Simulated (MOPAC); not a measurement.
## Property calculation, with input and output: CH₉BSSi₂

System: CH₉BSSi₂, SMILES B[Si](C)([SiH3])S.
Method: PM3, closed shell, COSMO solvent toluene (MOPAC 23.2.5).

The geometry: force field.

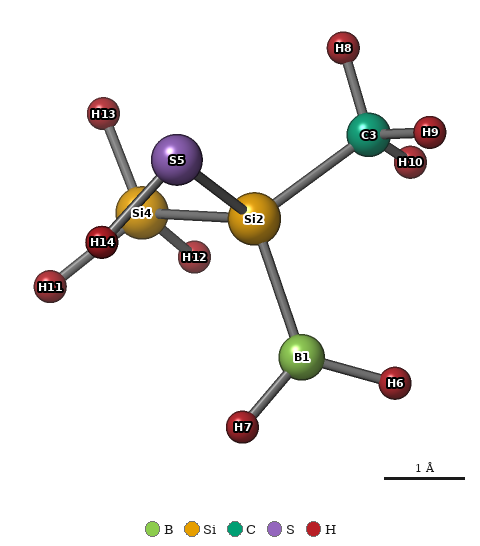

Fig. 1: The input geometry (ball-and-stick view, seen at a tilt; atoms are numbered from 1 in the order of the input).

Summary

```csv
quantity,value
outcome,converged
heat of formation,29.75 kcal/mol
basis functions,29
HOMO,−8.95 eV
LUMO,−1.89 eV
dipole moment,1.69 D
hardware,"1 thread of Arm Neoverse N1, 98 GiB of memory available, shared host"
peak memory,0.12 GiB
```

MOPAC's energies along a path are heats of formation.

Input (ch9bssi2.mop)
```
PM3 1SCF MULLIK EPS=2.37 LOCALIZE AUX(PRECISION=9) THREADS=1
CH9BSSi2 properties
B[Si](C)([SiH3])S
B     -1.230200 1     1.422900 1    -0.382800 1
Si     0.171100 1     0.186600 1    -0.280000 1
C      1.400000 1     0.780600 1     0.953400 1
Si    -0.559600 1    -1.778400 1     0.358700 1
S      1.110400 1    -0.017200 1    -2.218600 1
H     -1.263300 1     2.457100 1     0.272400 1
H     -2.152600 1     1.271400 1    -1.127900 1
H      2.299400 1     0.060800 1     1.024900 1
H      1.839400 1     1.779700 1     0.691900 1
H      0.952200 1     0.881100 1     1.984500 1
H     -1.632400 1    -2.251000 1    -0.601700 1
H     -1.254900 1    -1.640700 1     1.695100 1
H      0.419300 1    -2.731900 1     0.433800 1
H     -0.111700 1    -0.450200 1    -2.774800 1
```

Run as:
```bash
mopac ch9bssi2.mop
```

Log
```
MOPAC v23.2.5
PM3 CALCULATION RESULTS

 *  PM3        - The PM3 Hamiltonian to be used
 *  EPS=2.37   - USE COSMO IMPLICIT SOLVATION MODEL
 *  1SCF       - DO 1 SCF AND THEN STOP
 *  THREADS=1  - MULTI-THREADING NOT USED
 *  AUX        - OUTPUT AUXILIARY INFORMATION
 *  LOCALIZE   - LOCALIZED ORBITALS TO BE PRINTED
 *  MULLIK     - THE MULLIKEN ANALYSIS TO BE PERFORMED
PM3 1SCF MULLIK EPS=2.37 LOCALIZE AUX(PRECISION=9) THREADS=1
 CH9BSSi2 properties
 B[Si](C)([SiH3])S
   ATOM   CHEMICAL          X               Y               Z
  NUMBER   SYMBOL      (ANGSTROMS)     (ANGSTROMS)     (ANGSTROMS)

     1       B         -1.23020000  *   1.42290000  *  -0.38280000  *
     2      Si          0.17110000  *   0.18660000  *  -0.28000000  *
     3       C          1.40000000  *   0.78060000  *   0.95340000  *
     4      Si         -0.55960000  *  -1.77840000  *   0.35870000  *
     5       S          1.11040000  *  -0.01720000  *  -2.21860000  *
     6       H         -1.26330000  *   2.45710000  *   0.27240000  *
     7       H         -2.15260000  *   1.27140000  *  -1.12790000  *
     8       H          2.29940000  *   0.06080000  *   1.02490000  *
     9       H          1.83940000  *   1.77970000  *   0.69190000  *
    10       H          0.95220000  *   0.88110000  *   1.98450000  *
    11       H         -1.63240000  *  -2.25100000  *  -0.60170000  *
    12       H         -1.25490000  *  -1.64070000  *   1.69510000  *
    13       H          0.41930000  *  -2.73190000  *   0.43380000  *
    14       H         -0.11170000  *  -0.45020000  *  -2.77480000  *

          CARTESIAN COORDINATES

    NO.       ATOM           X           Y           Z

     1         B         -1.2302      1.4229     -0.3828
     2        Si          0.1711      0.1866     -0.2800
     3         C          1.4000      0.7806      0.9534
     4        Si         -0.5596     -1.7784      0.3587
     5         S          1.1104     -0.0172     -2.2186
     6         H         -1.2633      2.4571      0.2724
     7         H         -2.1526      1.2714     -1.1279
     8         H          2.2994      0.0608      1.0249
     9         H          1.8394      1.7797      0.6919
    10         H          0.9522      0.8811      1.9845
    11         H         -1.6324     -2.2510     -0.6017
    12         H         -1.2549     -1.6407      1.6951
    13         H          0.4193     -2.7319      0.4338
    14         H         -0.1117     -0.4502     -2.7748

           Empirical Formula: C H9 B Si2 S  =    14 atoms

      MOLECULAR POINT GROUP   :   C1

      RHF CALCULATION, NO. OF DOUBLY OCCUPIED LEVELS = 15

 -------------------------------------------------------------------------------
 PM3 1SCF MULLIK EPS=2.37 LOCALIZE AUX(PRECISION=9) THREADS=1
 CH9BSSi2 properties
 B[Si](C)([SiH3])S

     1SCF WAS SPECIFIED, SO BFGS WAS NOT USED
     SCF FIELD WAS ACHIEVED

                              PM3 CALCULATION

          FINAL HEAT OF FORMATION =         29.75142 KCAL/MOL =     124.47995 KJ/MOL
          VAN DER WAALS AREA      =        166.60 SQUARE ANGSTROMS

          DIELECTRIC ENERGY       =         -0.08703 EV
          COSMO AREA              =        166.60 SQUARE ANGSTROMS
          COSMO VOLUME            =        173.48 CUBIC ANGSTROMS

          IONIZATION POTENTIAL    =          8.950055 EV
          HOMO LUMO ENERGIES (EV) =         -8.950 -1.893
          NO. OF FILLED LEVELS    =         15
          MOLECULAR WEIGHT        =        120.1231         POINT GROUP:  C1

          MOLECULAR DIMENSIONS (Angstroms)

            Atom       Atom       Distance
            H    11    H     9     5.47479
            H     7    H    13     4.91756
            H    12    H    14     4.42325

          SCF CALCULATIONS        =          2

          WALL-CLOCK TIME         =      0.016 SECONDS
          COMPUTATION TIME        =      0.016 SECONDS

   ATOM   CHEMICAL          X               Y               Z
  NUMBER   SYMBOL      (ANGSTROMS)     (ANGSTROMS)     (ANGSTROMS)

     1       B         -1.23020000  *   1.42290000  *  -0.38280000  *
     2      Si          0.17110000  *   0.18660000  *  -0.28000000  *
     3       C          1.40000000  *   0.78060000  *   0.95340000  *
     4      Si         -0.55960000  *  -1.77840000  *   0.35870000  *
     5       S          1.11040000  *  -0.01720000  *  -2.21860000  *
     6       H         -1.26330000  *   2.45710000  *   0.27240000  *
     7       H         -2.15260000  *   1.27140000  *  -1.12790000  *
     8       H          2.29940000  *   0.06080000  *   1.02490000  *
     9       H          1.83940000  *   1.77970000  *   0.69190000  *
    10       H          0.95220000  *   0.88110000  *   1.98450000  *
    11       H         -1.63240000  *  -2.25100000  *  -0.60170000  *
    12       H         -1.25490000  *  -1.64070000  *   1.69510000  *
    13       H          0.41930000  *  -2.73190000  *   0.43380000  *
    14       H         -0.11170000  *  -0.45020000  *  -2.77480000  *

                             CARTESIAN COORDINATES

   1    B       -1.230200000     1.422900000    -0.382800000
   2   Si        0.171100000     0.186600000    -0.280000000
   3    C        1.400000000     0.780600000     0.953400000
   4   Si       -0.559600000    -1.778400000     0.358700000
   5    S        1.110400000    -0.017200000    -2.218600000
   6    H       -1.263300000     2.457100000     0.272400000
   7    H       -2.152600000     1.271400000    -1.127900000
   8    H        2.299400000     0.060800000     1.024900000
   9    H        1.839400000     1.779700000     0.691900000
  10    H        0.952200000     0.881100000     1.984500000
  11    H       -1.632400000    -2.251000000    -0.601700000
  12    H       -1.254900000    -1.640700000     1.695100000
  13    H        0.419300000    -2.731900000     0.433800000
  14    H       -0.111700000    -0.450200000    -2.774800000

           Empirical Formula: C H9 B Si2 S  =    14 atoms

      MOLECULAR POINT GROUP   :   C1

                  EIGENVALUES
 -28.84797 -26.40313 -22.16610 -17.04589 -14.92925 -14.15968 -14.00926 -13.79151
 -12.72607 -12.34694 -11.85768 -11.07935 -10.78232 -10.39564  -8.95006  -1.89314
  -1.62682   0.60107   0.76552   0.92451   1.19387   1.28716   1.82685   2.09526
   4.22024   4.38181   4.44329   4.49135   4.85282

              NET ATOMIC CHARGES AND DIPOLE CONTRIBUTIONS

  ATOM NO.   TYPE          CHARGE      No. of ELECS.   s-Pop       p-Pop
    1          B          -0.199873        3.1999     1.12209     2.07778
    2         Si           0.401166        3.5988     0.94185     2.65698
    3          C          -0.283394        4.2834     1.16749     3.11590
    4         Si           0.325731        3.6743     0.94531     2.72896
    5          S          -0.193761        6.1938     1.91306     4.28070
    6          H          -0.000905        1.0009     1.00091
    7          H          -0.018456        1.0185     1.01846
    8          H           0.068249        0.9318     0.93175
    9          H           0.070108        0.9299     0.92989
   10          H           0.075038        0.9250     0.92496
   11          H          -0.102341        1.1023     1.10234
   12          H          -0.099863        1.0999     1.09986
   13          H          -0.120061        1.1201     1.12006
   14          H           0.078362        0.9216     0.92164
 DIPOLE           X         Y         Z       TOTAL
 POINT-CHG.     0.729    -0.723     0.727     1.258
 HYBRID        -1.802     0.080     0.408     1.849
 SUM           -1.073    -0.643     1.135     1.689

          ATOMIC ORBITAL ELECTRON POPULATIONS

     Atom    s        px        py        pz
    1  B   1.12209   0.78244   0.79188   0.50347
    2 Si   0.94185   0.87420   0.93398   0.84880
    3  C   1.16749   1.03469   1.04288   1.03833
    4 Si   0.94531   0.89607   0.92505   0.90784
    5  S   1.91306   1.18785   1.86575   1.22710
    6  H   1.00091
    7  H   1.01846
    8  H   0.93175
    9  H   0.92989
   10  H   0.92496
   11  H   1.10234
   12  H   1.09986
   13  H   1.12006
   14  H   0.92164

          NUMBER OF ITERATIONS =  10
          LOCALIZATION VALUE =   8.418383888

  NUMBER OF CENTERS  LMO ENERGY     COMPOSITION OF ORBITALS
                                    (AS PERCENT OF THE LMO)

   1    1.0043        -20.55543   S  5 99.79
   2    2.0303        -17.35717   C  3 52.85   H 10 46.17
   3    2.0234        -17.30485   C  3 52.80   H  9 46.42
   4    2.0179        -17.05174   C  3 52.85   H  8 46.50
   5    2.0134        -16.99407   S  5 53.43   H 14 45.96
   6    2.0145        -15.91983   H  7 50.82   B  1 48.79
   7    1.9586        -15.74699   B  1 58.11   SI 2 41.58
   8    2.0275        -15.73498   H  6 49.95   B  1 49.37
   9    1.9984        -15.72282   C  3 55.12   SI 2 44.34
  10    1.9929        -14.83437   S  5 58.01   SI 2 40.64   B  1  1.05
  11    1.9867        -13.73866   H 13 55.88   SI 4 43.72
  12    2.0043        -13.14712   H 12 54.83   SI 4 44.53
  13    1.9928        -13.14498   H 11 55.00   SI 4 44.65
  14    2.0738        -12.35198   SI 4 49.13   SI 2 49.04   B  1  1.71
  15    1.0472         -9.88584   S  5 97.71   SI 2  1.05

                     LOCALIZED ORBITALS

    ROOT NO.    1           2           3           4           5           6

           -20.55543   -17.35717   -17.30485   -17.05174   -16.99407   -15.91983

  S  B   1   0.00929    -0.00901    -0.00945     0.02682    -0.01252     0.38935
 PX  B   1   0.00269    -0.00413     0.00248     0.02060     0.00305    -0.44668
 PY  B   1  -0.01556    -0.00301     0.00359    -0.02120     0.01072    -0.06988
 PZ  B   1   0.01278     0.00766    -0.00215    -0.00295    -0.01418    -0.36323

  S Si   2  -0.01244    -0.03438    -0.02170    -0.02351    -0.00245    -0.02269
 PX Si   2   0.02877    -0.04878     0.00694     0.03144    -0.04153    -0.00679
 PY Si   2   0.00803    -0.00129     0.04354    -0.04687    -0.01845    -0.02541
 PZ Si   2   0.00341     0.05206    -0.04082    -0.02255    -0.03778    -0.03255

  S  C   3  -0.00995     0.37507     0.37003     0.36523     0.02434     0.01925
 PX  C   3   0.00235    -0.26790     0.22326     0.47518    -0.02123    -0.01597
 PY  C   3   0.00248     0.04226     0.55920    -0.41027    -0.00999    -0.01112
 PZ  C   3   0.00797     0.56063    -0.16883     0.03132    -0.02102    -0.01819

  S Si   4   0.01009    -0.01369     0.03668    -0.01246    -0.01543    -0.00668
 PX Si   4   0.00360     0.00099     0.00966     0.00266     0.00002    -0.00165
 PY Si   4   0.01507    -0.00374     0.03779    -0.00242    -0.00849     0.00274
 PZ Si   4  -0.00102     0.00473    -0.01906     0.00463    -0.00437    -0.00008

  S  S   5   0.95174     0.01287    -0.00445    -0.00468     0.16449    -0.00418
 PX  S   5   0.28565    -0.02876     0.01014     0.00976    -0.60320     0.01302
 PY  S   5   0.04814     0.00384    -0.00395     0.00230    -0.22099     0.00290
 PZ  S   5  -0.09029     0.04325    -0.01020    -0.01166    -0.30746    -0.00405

  S  H   6  -0.00239     0.00098     0.00188     0.00264     0.00928    -0.00363

  S  H   7   0.00221     0.00661     0.00538    -0.00663    -0.00064     0.71292

  S  H   8   0.00386    -0.00522    -0.00398     0.68191    -0.00415    -0.00748

  S  H   9   0.00328    -0.00339     0.68129    -0.00397    -0.00378    -0.00109

  S  H  10   0.00065     0.67946    -0.00342    -0.00526    -0.00378    -0.00033

  S  H  11   0.00176     0.00803    -0.01064     0.00758    -0.00111     0.00042

  S  H  12  -0.00334    -0.00216     0.00020     0.00463     0.01079     0.00348

  S  H  13  -0.00005     0.00521    -0.00207    -0.00016     0.00328     0.00457

  S  H  14   0.00205    -0.00845     0.00479     0.00570     0.67792     0.00997

    ROOT NO.    7           8           9          10          11          12

           -15.74699   -15.73498   -15.72282   -14.83437   -13.73866   -13.14712

  S  B   1   0.50426     0.39016     0.00888    -0.01076     0.01948    -0.00499
 PX  B   1   0.42711    -0.01495    -0.02036     0.04633     0.03232    -0.01093
 PY  B   1  -0.37831     0.48795    -0.01489     0.04320     0.00097    -0.00738
 PZ  B   1   0.03549     0.32120    -0.00974    -0.07960    -0.01868     0.01210

  S Si   2   0.34278    -0.02948    -0.34988     0.31704    -0.00735    -0.01971
 PX Si   2  -0.41738     0.02310    -0.39261     0.24148     0.03862    -0.01917
 PY Si   2   0.34991     0.03083    -0.17838    -0.05077    -0.01533     0.01549
 PZ Si   2  -0.04098     0.04037    -0.36743    -0.49495    -0.00684     0.05260

  S  C   3  -0.00347    -0.01914    -0.41305    -0.00828    -0.00885    -0.00908
 PX  C   3  -0.00545     0.01167     0.41062     0.00928     0.00047     0.00795
 PY  C   3   0.00843     0.00137     0.19480     0.00233     0.00575     0.00169
 PZ  C   3   0.00110     0.00903     0.41717     0.00111     0.00549    -0.00123

  S Si   4  -0.01864     0.02345     0.01299    -0.00540     0.34606     0.31334
 PX Si   4  -0.02737     0.01446    -0.01862     0.01347     0.41224    -0.26041
 PY Si   4   0.01328     0.02218    -0.00110    -0.00403    -0.38279     0.04921
 PZ Si   4   0.00045    -0.00838    -0.02305    -0.02507     0.03121     0.52624

  S  S   5   0.00082     0.00560     0.00668     0.15241    -0.00391     0.01015
 PX  S   5   0.00132    -0.01407    -0.01909    -0.30582     0.00790    -0.02320
 PY  S   5  -0.00530     0.00033    -0.00466     0.08567    -0.00072     0.00199
 PZ  S   5  -0.00567     0.02351     0.00053     0.67528    -0.01235     0.03777

  S  H   6  -0.00813     0.70672     0.01159     0.01856    -0.00327    -0.00111

  S  H   7  -0.00936    -0.00342    -0.02692    -0.00314     0.00056     0.00323

  S  H   8   0.01983     0.00404     0.01573    -0.00423     0.00547     0.00319

  S  H   9  -0.00427     0.00667     0.01515    -0.00411     0.00095     0.00210

  S  H  10  -0.00315     0.00593     0.01546     0.02063     0.00335     0.00436

  S  H  11  -0.00454     0.00108    -0.02820    -0.00557     0.00122     0.00325

  S  H  12  -0.00348    -0.00308     0.00454     0.03185     0.00259     0.74044

  S  H  13   0.03169    -0.00644     0.00545    -0.00962     0.74750     0.00248

  S  H  14  -0.00636     0.00017    -0.02668     0.00898     0.00379    -0.00290

    ROOT NO.   13          14          15

           -13.14498   -12.35198    -9.88584

  S  B   1  -0.00823     0.00952    -0.03262
 PX  B   1  -0.00502     0.06934    -0.00510
 PY  B   1  -0.00084     0.07347     0.03841
 PZ  B   1   0.00173    -0.08221    -0.03530

  S Si   2  -0.00975    -0.35513    -0.00949
 PX Si   2  -0.02073     0.20319    -0.01773
 PY Si   2  -0.00028     0.54215     0.09831
 PZ Si   2  -0.03687    -0.17063    -0.02086

  S  C   3   0.02060     0.00662     0.00003
 PX  C   3  -0.01706     0.00088     0.00077
 PY  C   3  -0.00743     0.01411    -0.00898
 PZ  C   3  -0.01757    -0.00878     0.00221

  S Si   4   0.31766    -0.38272     0.06458
 PX Si   4  -0.40973    -0.20137     0.01575
 PY Si   4  -0.18288    -0.52363     0.05912
 PZ Si   4  -0.37979     0.17347    -0.00532

  S  S   5  -0.00460    -0.00194    -0.00063
 PX  S   5   0.01494     0.00844    -0.22868
 PY  S   5   0.00144     0.00013     0.93503
 PZ  S   5  -0.00524    -0.00057    -0.22482

  S  H   6   0.00627    -0.01659     0.00251

  S  H   7   0.00018     0.00318     0.00207

  S  H   8  -0.00240     0.00469     0.00083

  S  H   9  -0.00686    -0.01932    -0.00258

  S  H  10  -0.00147     0.00444     0.00020

  S  H  11   0.74161     0.00542    -0.00777

  S  H  12   0.00326     0.00271    -0.02069

  S  H  13   0.00117     0.00278    -0.00556

  S  H  14   0.01064     0.00686     0.00043

          BONDING CONTRIBUTION OF EACH M.O.

  0.0132  2.0069  2.0027  2.0008  1.9968  2.0019  1.9194  2.0090  1.9558  1.9470
  1.9745  1.9861  1.9803  2.0174  0.1385 -2.0379 -1.8230 -1.9685 -1.9849 -0.7231
 -1.8961 -1.7129 -1.9678 -1.9331 -1.9790 -1.9624 -1.9772 -1.9738 -2.0108

           MULLIKEN POPULATION ANALYSIS

        MULLIKEN POPULATIONS AND CHARGES

      NO.  ATOM   POPULATION      CHARGE
        1    B     3.196196     -0.196196
        2   Si     3.414589      0.585411
        3    C     4.552456     -0.552456
        4   Si     3.508692      0.491308
        5    S     6.359981     -0.359981
        6    H     1.012927     -0.012927
        7    H     1.035884     -0.035884
        8    H     0.871938      0.128062
        9    H     0.864668      0.135332
       10    H     0.859247      0.140753
       11    H     1.138698     -0.138698
       12    H     1.138133     -0.138133
       13    H     1.185125     -0.185125
       14    H     0.861468      0.138532

 *                    *
 * JOB ENDED NORMALLY *
 *                    *

 TOTAL JOB TIME:             0.02 SECONDS

 == MOPAC DONE ==
```

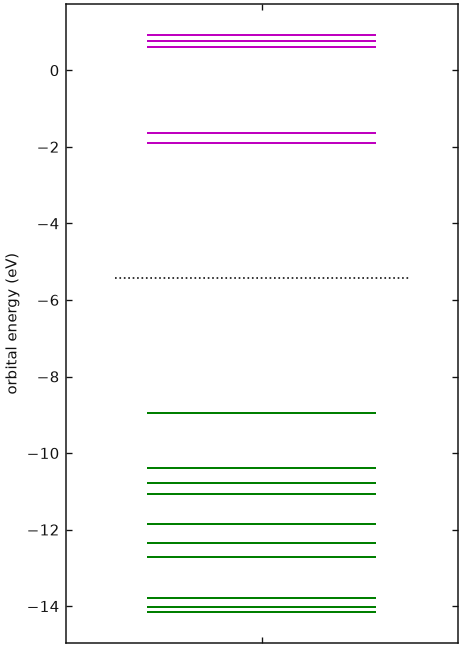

Fig. 2: Orbital energies near the frontier; the dotted line parts filled from empty levels, and levels within 0.02 eV of each other stand side by side. Highest filled −8.95 eV, lowest empty −1.89 eV, 7.06 eV apart.

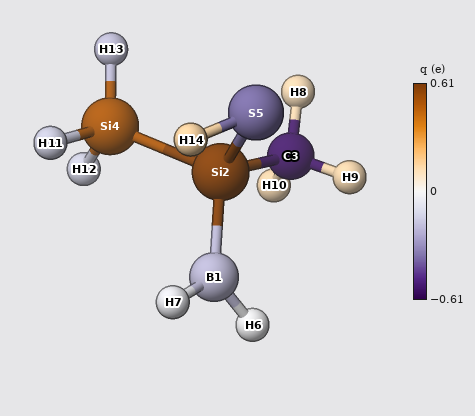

Fig. 3: Mulliken charges, as the colour of each atom (ball-and-stick view, seen at a tilt; atoms are numbered from 1 in the order of the input). By element: B −0.20, Si +0.49 to +0.59, C −0.55, S −0.36 and H −0.19 to +0.14 e.
